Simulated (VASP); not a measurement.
# Bands of InS monolayer along high-symmetry lines, by element

InS monolayer, with a = 3.893 Å in the plane. Computed with PBE in VASP (a plane-wave cutoff of 350 eV and 9 × 9 × 1 k-points). The size of the dots shows how much of each state lies on each element, as shares of the weight projected on atoms.

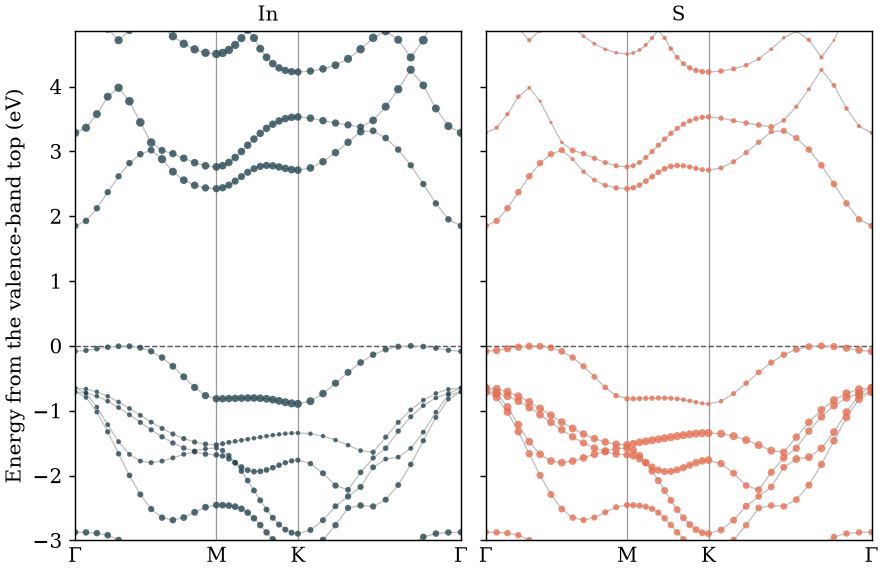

At the valence-band top, between Γ and K (about 31 % of the way from Γ), 59 % of the weight lies on S and 41 % on In. At the conduction-band bottom, at Γ, 51 % of the weight lies on In and 49 % on S. On the lines shown, the highest filled state is between Γ and K (about 31 % of the way from Γ), the lowest empty one at Γ. The gap between them is 1.85 eV and indirect; the smallest vertical gap is 1.94 eV, at Γ. Another maximum, between Γ and M (about 31 % of the way from Γ), lies only 5 meV lower. PBE as a rule gives too small a gap, so the measured one is probably larger. Spin–orbit coupling is left out.

Measured cost: 16 s on 4 MPI ranks of Intel Xeon 6975P-C (Granite Rapids), shared host (VASP, SCF and bands, PBE+D3(BJ), InS, 4 atoms, k-mesh 9×9×1, cutoff 350 eV).
